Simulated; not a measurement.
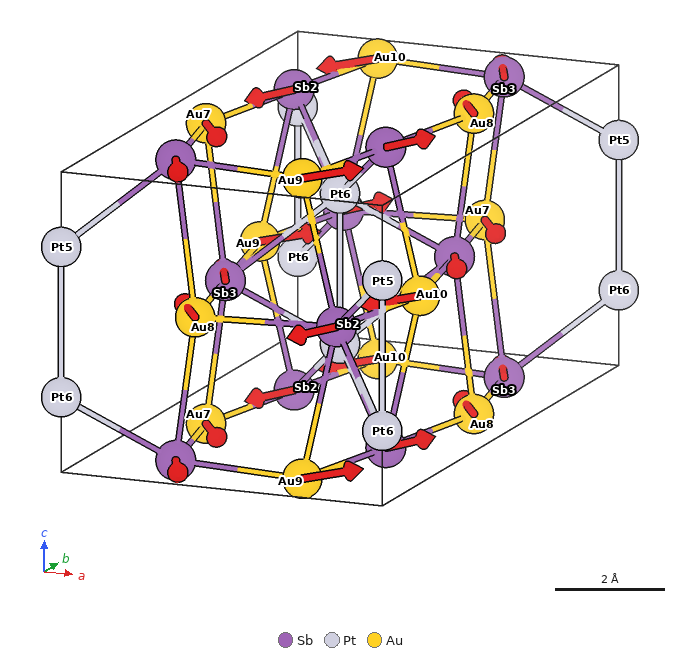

A relaxation of a crystal of Sb2PtAu2 (built on the K2ZnO2-72 type type). The starting structure is drawn; red arrows show the displacements (the part carried along by the change of the cell is left out), 30 times their true length.

Style: ball-and-stick. Shown: the conventional cell (2 times the calculation's cell), slightly off an axis. Lengths and directions refer to the drawn axes.

All numbers below come from an electronic-structure code, DFT, r2SCAN+rVV10, plane waves, PAW.

Input file:
```yaml
crystal:
  lattice:
    - [-3.2211975029, 5.6534010943, 2.8699749982]
    - [3.2211975029, -5.6534010943, 2.8699749982]
    - [3.2211975029, 5.6534010943, -2.8699749982]
  atoms:
    - { symbol: Sb, position: [0.3547485942, 0.7498915134, 0.1046401076] }
    - { symbol: Sb, position: [0.6452514058, 0.2501084866, 0.8953598924] }
    - { symbol: Sb, position: [0.8547485942, 0.7501084866, 0.6048570808] }
    - { symbol: Sb, position: [0.1452514058, 0.2498915134, 0.3951429192] }
    - { symbol: Pt, position: [0.75, 0.75, 0.0] }
    - { symbol: Pt, position: [0.25, 0.25, 0.0] }
    - { symbol: Au, position: [0.3859168358, 0.1668239762, 0.552740812] }
    - { symbol: Au, position: [0.6140831642, 0.8331760238, 0.447259188] }
    - { symbol: Au, position: [0.1140831642, 0.6668239762, 0.7809071404] }
    - { symbol: Au, position: [0.8859168358, 0.3331760238, 0.2190928596] }
kpoints:
  mp_grid: { grid: [6, 6, 6] }
hamiltonian:
  xc: r2scan
  dispersion: rvv10
scf:
  occupations: { method: fermi_dirac, width: 0.03 }
relax:
  f_tol: 0.01
  cell: {}
  max_steps: 120
```

Command:
```bash
dft run input.yaml --threads 4 --pin off --max-ram 4608MiB --backend cpu --events-out ev --progress --plain --runs-dir out
```

### What did the optimiser do to the structure, and how much energy did it gain?

The largest moves relative to the cell, 0.046 Å, are those of Au7, Au8, Au9 and Au10. Au9 goes along [1 1 0]. By element the largest moves are Au 0.046 Å, Sb 0.042 Å. Pt stays in place. The drawn cell changes as follows: a 6.442 → 6.458 Å (+0.2 %), b 11.307 → 11.296 Å (−0.1 %), c 5.740 → 5.795 Å (+1.0 %); the volume changes by +1.1 %. Near-neighbour distances that change, for instance: Pt5–Pt6 2.870 → 2.897 Å, Sb1–Au10 2.941 → 2.952 Å, Sb1–Au8 2.981 → 2.971 Å, Sb1–Au7 2.709 → 2.714 Å. Bond angles that change, for instance: Sb1–Au10–Sb1 154.8° → 157.9°, Sb3–Au10–Sb4 107.8° → 105.4°. The space group stays Ibam (No. 72). Over 4 accepted moves (6 points after the start) the energy falls by 1.8 meV per atom. Largest force component: 0.1 eV/Å at the start, 0.0029 eV/Å at the end. The pressure goes from 0.86 to 0.00 GPa. The line search rejected the trial step at point 1 of the run. At 1 point the geometry stayed and the basis and grid were re-selected for the new cell (energy shift of 0.1 meV per atom at most each time). The run took 4.5 min on 4 threads of Arm Neoverse V1 (shared host), peak memory 2.2 GiB.
